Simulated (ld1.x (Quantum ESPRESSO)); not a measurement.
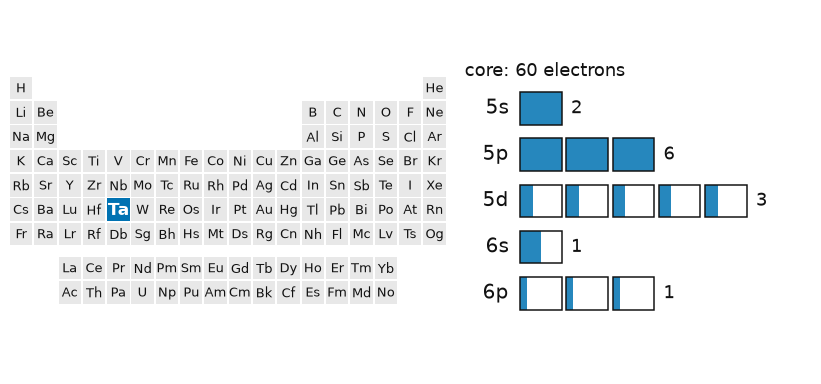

**Figure 1.** Left, the place of tantalum in the periodic table; right, the valence shells of the reference configuration: a box for each of the 2l + 1 orbitals, shaded by the share of the shell that is filled, with the electron count at the right.

Pseudopotential generation: Ta (part 1 of 2)

System: tantalum (Ta, Z = 73), core [Kr] 4d10 4f14, reference valence 5s2 5p6 5d3 6s1 6p1, valence charge 13.
Method: PAW potential, revPBE, scalar-relativistic, made with ld1.x (Quantum ESPRESSO) 7.5.

The program's output:
```
     Program LD1 v.7.5
     --------------------------- All-electron run ----------------------------

     Ta
     scalar relativistic calculation

     atomic number is 73.00
     dft =REVPBE   lsd =0 sic =0 latt =0  beta=0.20 tr2=1.0E-14
     Exchange-correlation= REVPBE
                           (   1   4   4   4   0   0   0)
     mesh =1273 r(mesh) = 100.43799 a.u. xmin = -7.00 dx = 0.01250
     1 Ry =  13.60569312 eV, c = 137.03599908

     n l     nl                  e(Ry)          e(Ha)          e(eV)
     1 0     1S 1( 2.00)     -4951.9985     -2475.9993    -67375.3720
     2 0     2S 1( 2.00)      -850.8932      -425.4466    -11576.9917
     2 1     2P 1( 6.00)      -745.5696      -372.7848    -10143.9907
     3 0     3S 1( 2.00)      -195.0145       -97.5073     -2653.3080
     3 1     3P 1( 6.00)      -163.6946       -81.8473     -2227.1786
     4 0     4S 1( 2.00)       -39.8526       -19.9263      -542.2229
     4 1     4P 1( 6.00)       -29.5815       -14.7908      -402.4772
     3 2     3D 1(10.00)      -127.1898       -63.5949     -1730.5048
     5 0     5S 1( 2.00)        -5.4760        -2.7380       -74.5047
     5 1     5P 1( 6.00)        -3.0064        -1.5032       -40.9048
     4 2     4D 1(10.00)       -16.4426        -8.2213      -223.7132
     4 3     4F 1(14.00)        -1.9253        -0.9626       -26.1950
     5 2     5D 1( 3.00)        -0.3556        -0.1778        -4.8386
     6 0     6S 1( 1.00)        -0.4664        -0.2332        -6.3453
     6 1     6P 1( 1.00)        -0.1512        -0.0756        -2.0577

     final scf error:  2.7E-15 reached in  31 iterations

     Etot =  -31209.510451 Ry,  -15604.755226 Ha, -424627.021716 eV

     Ekin =   34297.057783 Ry,   17148.528892 Ha,  466635.243217 eV
     Encl =  -77076.387557 Ry,  -38538.193779 Ha,-1048677.676136 eV
     Eh   =   12200.586275 Ry,    6100.293138 Ha,  165997.432784 eV
     Exc  =    -630.766952 Ry,    -315.383476 Ha,   -8582.021582 eV

     normalization and overlap integrals

     s(1S/1S) =  1.000000  <r> =   0.0187  <r2> =    0.0005  r(max) =   0.0116
     s(2S/2S) =  1.000000  <r> =   0.0789  <r2> =    0.0074  r(max) =   0.0670
     s(2P/2P) =  1.000000  <r> =   0.0706  <r2> =    0.0061  r(max) =   0.0549
     s(3S/3S) =  1.000000  <r> =   0.2048  <r2> =    0.0479  r(max) =   0.1891
     s(3P/3P) =  1.000000  <r> =   0.2049  <r2> =    0.0487  r(max) =   0.1868
     s(4S/4S) =  1.000000  <r> =   0.4587  <r2> =    0.2376  r(max) =   0.4262
     s(4P/4P) =  1.000000  <r> =   0.4877  <r2> =    0.2706  r(max) =   0.4480
     s(3D/3D) =  1.000000  <r> =   0.1856  <r2> =    0.0404  r(max) =   0.1529
     s(5S/5S) =  1.000000  <r> =   1.1002  <r2> =    1.3610  r(max) =   0.9847
     s(5P/5P) =  1.000000  <r> =   1.2927  <r2> =    1.8977  r(max) =   1.1298
     s(4D/4D) =  1.000000  <r> =   0.5231  <r2> =    0.3172  r(max) =   0.4593
     s(4F/4F) =  1.000000  <r> =   0.6394  <r2> =    0.5208  r(max) =   0.4424
     s(5D/5D) =  1.000000  <r> =   2.1832  <r2> =    5.8398  r(max) =   1.5637
     s(6S/6S) =  1.000000  <r> =   3.2355  <r2> =   11.9202  r(max) =   2.7443
     s(6P/6P) =  1.000000  <r> =   4.7117  <r2> =   25.8891  r(max) =   3.7511

     ------------------------ End of All-electron run ------------------------

     --------------------- Generating PAW atomic setup --------------------

      Generating local potential from pseudized AE potential:
      Matching radius rcloc =   1.9500

      Local pseudo, rcloc= 1.934 Estimated cut-off energy=     6.69 Ry

      Computing core charge for nlcc:

       r > 1.41 : true rho core
      Core charge pseudized with two Bessel functions
      Integrated core pseudo-charge :   6.29
      Wfc-us  5S rcutus= 2.085  Estimated cut-off energy=    13.26 Ry
      Wfc-us  6S rcutus= 2.085  Estimated cut-off energy=    27.04 Ry
      Wfc-us  5P rcutus= 1.983  Estimated cut-off energy=    21.64 Ry
      Wfc-us  6P rcutus= 1.983  Estimated cut-off energy=    39.66 Ry
      Wfc-us  5D rcutus= 2.085  Estimated cut-off energy=    26.22 Ry
      Wfc-us  5D rcutus= 2.085  Estimated cut-off energy=    28.38 Ry

     Required augmentation: BESSEL   radius:    1.700000
     Suggested rho cutoff for augmentation:  34.09 Ry

     Estimated PAW energy = -726.808145 Ryd

     The PAW screened D coefficients
     1.67230     3.68869     0.00000     0.00000     0.00000     0.00000
     3.68869     2.58903     0.00000     0.00000     0.00000     0.00000
     0.00000     0.00000    -0.19582     0.43793     0.00000     0.00000
     0.00000     0.00000     0.43793     0.09407     0.00000     0.00000
     0.00000     0.00000     0.00000     0.00000    -0.09434    -0.06345
     0.00000     0.00000     0.00000     0.00000    -0.06345    -0.03920

     The PAW descreened D coefficients (US)
     1.84700     0.20937     0.00000     0.00000     0.00000     0.00000
     0.20937    -0.81880     0.00000     0.00000     0.00000     0.00000
     0.00000     0.00000     0.68498    -0.48845     0.00000     0.00000
     0.00000     0.00000    -0.48845    -0.56854     0.00000     0.00000
     0.00000     0.00000     0.00000     0.00000     0.32885     0.29196
     0.00000     0.00000     0.00000     0.00000     0.29196     0.25389

     ------------------- End of pseudopotential generation -------------------

     --------------------------- All-electron run ----------------------------

     Ta
     scalar relativistic calculation

     atomic number is 73.00
     dft = SLA  PW   REVX PBC   lsd =0 sic =0 latt =0  beta=0.20 tr2=1.0E-14
     Exchange-correlation=  SLA  PW   REVX PBC
                           (   1   4   4   4   0   0   0)
     mesh =1273 r(mesh) = 100.43799 a.u. xmin = -7.00 dx = 0.01250
     1 Ry =  13.60569312 eV, c = 137.03599908

     n l     nl                  e(Ry)          e(Ha)          e(eV)
     1 0     1S 1( 2.00)     -4951.9985     -2475.9993    -67375.3720
     2 0     2S 1( 2.00)      -850.8932      -425.4466    -11576.9917
     2 1     2P 1( 6.00)      -745.5696      -372.7848    -10143.9907
     3 0     3S 1( 2.00)      -195.0145       -97.5073     -2653.3080
     3 1     3P 1( 6.00)      -163.6946       -81.8473     -2227.1786
     4 0     4S 1( 2.00)       -39.8526       -19.9263      -542.2229
     4 1     4P 1( 6.00)       -29.5815       -14.7908      -402.4772
     3 2     3D 1(10.00)      -127.1898       -63.5949     -1730.5048
     5 0     5S 1( 2.00)        -5.4760        -2.7380       -74.5047
     5 1     5P 1( 6.00)        -3.0064        -1.5032       -40.9048
     4 2     4D 1(10.00)       -16.4426        -8.2213      -223.7132
     4 3     4F 1(14.00)        -1.9253        -0.9626       -26.1950
     5 2     5D 1( 3.00)        -0.3556        -0.1778        -4.8386
     6 0     6S 1( 1.00)        -0.4664        -0.2332        -6.3453
     6 1     6P 1( 1.00)        -0.1512        -0.0756        -2.0577

     final scf error:  2.7E-15 reached in  31 iterations

     Etot =  -31209.510451 Ry,  -15604.755226 Ha, -424627.021716 eV

     Ekin =   34297.057783 Ry,   17148.528892 Ha,  466635.243217 eV
     Encl =  -77076.387557 Ry,  -38538.193779 Ha,-1048677.676136 eV
     Eh   =   12200.586275 Ry,    6100.293138 Ha,  165997.432784 eV
     Exc  =    -630.766952 Ry,    -315.383476 Ha,   -8582.021582 eV

     normalization and overlap integrals

     s(1S/1S) =  1.000000  <r> =   0.0187  <r2> =    0.0005  r(max) =   0.0116
     s(2S/2S) =  1.000000  <r> =   0.0789  <r2> =    0.0074  r(max) =   0.0670
     s(2P/2P) =  1.000000  <r> =   0.0706  <r2> =    0.0061  r(max) =   0.0549
     s(3S/3S) =  1.000000  <r> =   0.2048  <r2> =    0.0479  r(max) =   0.1891
     s(3P/3P) =  1.000000  <r> =   0.2049  <r2> =    0.0487  r(max) =   0.1868
     s(4S/4S) =  1.000000  <r> =   0.4587  <r2> =    0.2376  r(max) =   0.4262
     s(4P/4P) =  1.000000  <r> =   0.4877  <r2> =    0.2706  r(max) =   0.4480
     s(3D/3D) =  1.000000  <r> =   0.1856  <r2> =    0.0404  r(max) =   0.1529
     s(5S/5S) =  1.000000  <r> =   1.1002  <r2> =    1.3610  r(max) =   0.9847
     s(5P/5P) =  1.000000  <r> =   1.2927  <r2> =    1.8977  r(max) =   1.1298
     s(4D/4D) =  1.000000  <r> =   0.5231  <r2> =    0.3172  r(max) =   0.4593
     s(4F/4F) =  1.000000  <r> =   0.6394  <r2> =    0.5208  r(max) =   0.4424
     s(5D/5D) =  1.000000  <r> =   2.1832  <r2> =    5.8398  r(max) =   1.5637
     s(6S/6S) =  1.000000  <r> =   3.2355  <r2> =   11.9202  r(max) =   2.7443
     s(6P/6P) =  1.000000  <r> =   4.7117  <r2> =   25.8891  r(max) =   3.7511

     ------------------------ End of All-electron run ------------------------

     Computing logarithmic derivative in   2.28945
     Computing logarithmic derivative in   2.28945
     Computing the partial wave expansion
     R is outside the sphere for l=    0 j= 0.00
     R is outside the sphere for l=    0 j= 0.00
     R is outside the sphere for l=    1 j= 0.00
     R is outside the sphere for l=    1 j= 0.00
     R is outside the sphere for l=    2 j= 0.00
     R is outside the sphere for l=    2 j= 0.00

     ---------------------- Testing the pseudopotential ----------------------

     Ta
     scalar relativistic calculation

     atomic number is 73.00   valence charge is 13.00
     dft = SLA  PW   REVX PBC   lsd =0 sic =0 latt =0  beta=0.20 tr2=1.0E-14
     mesh =1273 r(mesh) = 100.43799 xmin = -7.00 dx = 0.01250

     n l     nl             e AE (Ry)        e PS (Ry)    De AE-PS (Ry)
     1 0     5S   1( 2.00)       -5.47600       -5.47599       -0.00001
     2 1     5P   1( 6.00)       -3.00645       -3.00645       -0.00000
     3 2     5D   1( 3.00)       -0.35563       -0.35563       -0.00001
     2 0     6S   1( 1.00)       -0.46637       -0.46636       -0.00001
     3 1     6P   1( 1.00)       -0.15124       -0.15123       -0.00000

     eps = 3.3E-15  iter = 13

     Etot =  -31209.510451 Ry,  -15604.755226 Ha, -424627.021716 eV
     Etotps =  -726.808152 Ry,    -363.404076 Ha,   -9888.728679 eV

     Ekin =     225.616750 Ry,     112.808375 Ha,    3069.672262 eV
     Encl =    -410.431922 Ry,    -205.215961 Ha,   -5584.210773 eV
     Ehrt =      88.773667 Ry,      44.386834 Ha,    1207.827276 eV
     Ecxc =    -630.766648 Ry,    -315.383324 Ha,   -8582.017445 eV
     (Ecc =      -9.673712 Ry,      -4.836856 Ha,    -131.617560 eV)

     ---------------------- End of pseudopotential test ----------------------
```

Output of the test run (extracts):
```
     ---------------------- Testing the pseudopotential ----------------------

     Ta
     scalar relativistic calculation

     atomic number is 73.00   valence charge is 13.00
     dft =SLA  PW   REVX PBC   lsd =0 sic =0 latt =0  beta=0.20 tr2=1.0E-14
     mesh =1273 r(mesh) = 100.43799 xmin = -7.00 dx = 0.01250

     n l     nl             e AE (Ry)        e PS (Ry)    De AE-PS (Ry)
     1 0     5S   1( 2.00)       -5.47600       -5.47599       -0.00001
     2 1     5P   1( 6.00)       -3.00645       -3.00645       -0.00000
     3 2     5D   1( 3.00)       -0.35563       -0.35563       -0.00001
     2 0     6S   1( 1.00)       -0.46637       -0.46636       -0.00001
     3 1     6P   1( 1.00)       -0.15124       -0.15123       -0.00000

     eps = 3.6E-15  iter = 13

     Etot =  -31209.510451 Ry,  -15604.755226 Ha, -424627.021716 eV
     Etotps =  -726.808152 Ry,    -363.404076 Ha,   -9888.728679 eV

     Ekin =     225.616753 Ry,     112.808377 Ha,    3069.672308 eV
     Encl =    -410.431925 Ry,    -205.215962 Ha,   -5584.210818 eV
     Ehrt =      88.773667 Ry,      44.386834 Ha,    1207.827277 eV
     Ecxc =    -630.766648 Ry,    -315.383324 Ha,   -8582.017446 eV
     (Ecc =      -9.673712 Ry,      -4.836856 Ha,    -131.617560 eV)

     ---------------------- End of pseudopotential test ----------------------

     ---------------------- Testing the pseudopotential ----------------------

     Ta
     scalar relativistic calculation

     atomic number is 73.00   valence charge is 13.00
     dft =SLA  PW   REVX PBC   lsd =0 sic =0 latt =0  beta=0.20 tr2=1.0E-14
     mesh =1273 r(mesh) = 100.43799 xmin = -7.00 dx = 0.01250

     n l     nl             e AE (Ry)        e PS (Ry)    De AE-PS (Ry)
     1 0     5S   1( 2.00)       -5.36332       -5.38250        0.01919  !
     2 1     5P   1( 6.00)       -2.89363       -2.90871        0.01509  !
     3 2     5D   1( 3.00)       -0.26026       -0.26495        0.00469
     2 0     6S   1( 2.00)       -0.39618       -0.39262       -0.00356
     3 1     6P   1( 0.00)       -0.10038       -0.10063        0.00025

     eps = 1.1E-15  iter = 22

     Etot =  -31209.816332 Ry,  -15604.908166 Ha, -424631.183439 eV
     Etotps =  -727.112020 Ry,    -363.556010 Ha,   -9892.863011 eV
     dEtot_ae =      -0.305881 Ry
     dEtot_ps =      -0.303868 Ry,   Delta E=      -0.002013 Ry

     Ekin =     219.609164 Ry,     109.804582 Ha,    2987.934895 eV
     Encl =    -406.037810 Ry,    -203.018905 Ha,   -5524.425841 eV
     Ehrt =      89.999419 Ry,      44.999709 Ha,    1224.504473 eV
     Ecxc =    -630.682793 Ry,    -315.341396 Ha,   -8580.876538 eV
     (Ecc =      -9.673712 Ry,      -4.836856 Ha,    -131.617560 eV)

     ---------------------- End of pseudopotential test ----------------------

     ---------------------- Testing the pseudopotential ----------------------

     Ta
     scalar relativistic calculation

     atomic number is 73.00   valence charge is 13.00
     dft =SLA  PW   REVX PBC   lsd =0 sic =0 latt =0  beta=0.20 tr2=1.0E-14
     mesh =1273 r(mesh) = 100.43799 xmin = -7.00 dx = 0.01250

     n l     nl             e AE (Ry)        e PS (Ry)    De AE-PS (Ry)
     1 0     5S   1( 2.00)       -5.89072       -5.89108        0.00036
     2 1     5P   1( 6.00)       -3.42289       -3.42308        0.00019
     3 2     5D   1( 3.00)       -0.76514       -0.76515        0.00001
     2 0     6S   1( 1.00)       -0.84640       -0.84641        0.00001
     3 1     6P   1( 0.00)       -0.48095       -0.48096        0.00001

     eps = 3.5E-15  iter = 21

     Etot =  -31209.199482 Ry,  -15604.599741 Ha, -424622.790765 eV
     Etotps =  -726.497051 Ry,    -363.248525 Ha,   -9884.495930 eV
     dEtot_ae =       0.310969 Ry
     dEtot_ps =       0.311101 Ry,   Delta E=      -0.000132 Ry

     Ekin =     225.126363 Ry,     112.563182 Ha,    3063.000211 eV
     Encl =    -404.698032 Ry,    -202.349016 Ha,   -5506.197232 eV
     Ehrt =      83.604595 Ry,      41.802298 Ha,    1137.498464 eV
     Ecxc =    -630.529977 Ry,    -315.264989 Ha,   -8578.797373 eV
     (Ecc =      -9.673712 Ry,      -4.836856 Ha,    -131.617560 eV)

     ---------------------- End of pseudopotential test ----------------------

     ---------------------- Testing the pseudopotential ----------------------

     Ta
     scalar relativistic calculation

     atomic number is 73.00   valence charge is 13.00
     dft =SLA  PW   REVX PBC   lsd =0 sic =0 latt =0  beta=0.20 tr2=1.0E-14
     mesh =1273 r(mesh) = 100.43799 xmin = -7.00 dx = 0.01250

     n l     nl             e AE (Ry)        e PS (Ry)    De AE-PS (Ry)
     1 0     5S   1( 2.00)       -6.50242       -6.48087       -0.02155  !
     2 1     5P   1( 6.00)       -4.03380       -4.01332       -0.02048  !
     3 2     5D   1( 3.00)       -1.33771       -1.33233       -0.00538  !
     2 0     6S   1( 0.00)       -1.34236       -1.35623        0.01387  !
     3 1     6P   1( 0.00)       -0.91519       -0.91668        0.00150

     eps = 7.1E-15  iter = 15

     Etot =  -31208.109417 Ry,  -15604.054709 Ha, -424607.959679 eV
     Etotps =  -725.401115 Ry,    -362.700558 Ha,   -9869.584966 eV
     dEtot_ae =       1.401034 Ry
     dEtot_ps =       1.407037 Ry,   Delta E=      -0.006003 Ry

     Ekin =     234.173854 Ry,     117.086927 Ha,    3186.097590 eV
     Encl =    -405.931982 Ry,    -202.965991 Ha,   -5522.985978 eV
     Ehrt =      76.807744 Ry,      38.403872 Ha,    1045.022593 eV
     Ecxc =    -630.450731 Ry,    -315.225365 Ha,   -8577.719171 eV
     (Ecc =      -9.673712 Ry,      -4.836856 Ha,    -131.617560 eV)

     ---------------------- End of pseudopotential test ----------------------

     ---------------------- Testing the pseudopotential ----------------------

     Ta
     scalar relativistic calculation

     atomic number is 73.00   valence charge is 13.00
     dft =SLA  PW   REVX PBC   lsd =0 sic =0 latt =0  beta=0.20 tr2=1.0E-14
     mesh =1273 r(mesh) = 100.43799 xmin = -7.00 dx = 0.01250

     n l     nl             e AE (Ry)        e PS (Ry)    De AE-PS (Ry)
     1 0     5S   1( 2.00)       -6.07931       -6.14337        0.06406  !
     2 1     5P   1( 6.00)       -3.59707       -3.64687        0.04980  !
     3 2     5D   1( 2.00)       -0.88521       -0.90753        0.02233  !
     2 0     6S   1( 2.00)       -0.91607       -0.90732       -0.00875  !
     3 1     6P   1( 0.00)       -0.52415       -0.52643        0.00228

     eps = 3.8E-15  iter = 18

     Etot =  -31209.255899 Ry,  -15604.627950 Ha, -424623.558361 eV
     Etotps =  -726.539939 Ry,    -363.269969 Ha,   -9885.079448 eV
     dEtot_ae =       0.254552 Ry
     dEtot_ps =       0.268214 Ry,   Delta E=      -0.013662 Ry

     Ekin =     209.063569 Ry,     104.531785 Ha,    2844.454763 eV
     Encl =    -387.096691 Ry,    -193.548345 Ha,   -5266.718782 eV
     Ehrt =      81.245343 Ry,      40.622671 Ha,    1105.399203 eV
     Ecxc =    -629.752160 Ry,    -314.876080 Ha,   -8568.214632 eV
     (Ecc =      -9.673712 Ry,      -4.836856 Ha,    -131.617560 eV)

     ---------------------- End of pseudopotential test ----------------------

     ---------------------- Testing the pseudopotential ----------------------

     Ta
     scalar relativistic calculation

     atomic number is 73.00   valence charge is 13.00
     dft =SLA  PW   REVX PBC   lsd =0 sic =0 latt =0  beta=0.20 tr2=1.0E-14
     mesh =1273 r(mesh) = 100.43799 xmin = -7.00 dx = 0.01250

     n l     nl             e AE (Ry)        e PS (Ry)    De AE-PS (Ry)
     1 0     5S   1( 2.00)       -5.63568       -5.69271        0.05703  !
     2 1     5P   1( 6.00)       -3.15262       -3.19768        0.04505  !
     3 2     5D   1( 2.00)       -0.44871       -0.46768        0.01898  !
     2 0     6S   1( 2.00)       -0.51209       -0.50381       -0.00828  !
     3 1     6P   1( 1.00)       -0.17009       -0.17151        0.00142

     eps = 4.2E-15  iter = 24

     Etot =  -31209.598020 Ry,  -15604.799010 Ha, -424628.213146 eV
     Etotps =  -726.884057 Ry,    -363.442028 Ha,   -9889.761410 eV
     dEtot_ae =      -0.087568 Ry
     dEtot_ps =      -0.075904 Ry,   Delta E=      -0.011664 Ry

     Ekin =     210.560591 Ry,     105.280295 Ha,    2864.822783 eV
     Encl =    -394.155146 Ry,    -197.077573 Ha,   -5362.753966 eV
     Ehrt =      86.786724 Ry,      43.393362 Ha,    1180.793528 eV
     Ecxc =    -630.076225 Ry,    -315.038112 Ha,   -8572.623755 eV
     (Ecc =      -9.673712 Ry,      -4.836856 Ha,    -131.617560 eV)

     ---------------------- End of pseudopotential test ----------------------
```

(Continued in part 2.) Outcome of the run: generated, but the overlap operator is not positive, so unusable.

Cost: the run behind this took 2.3 s of wall time on one thread (processor not recorded).
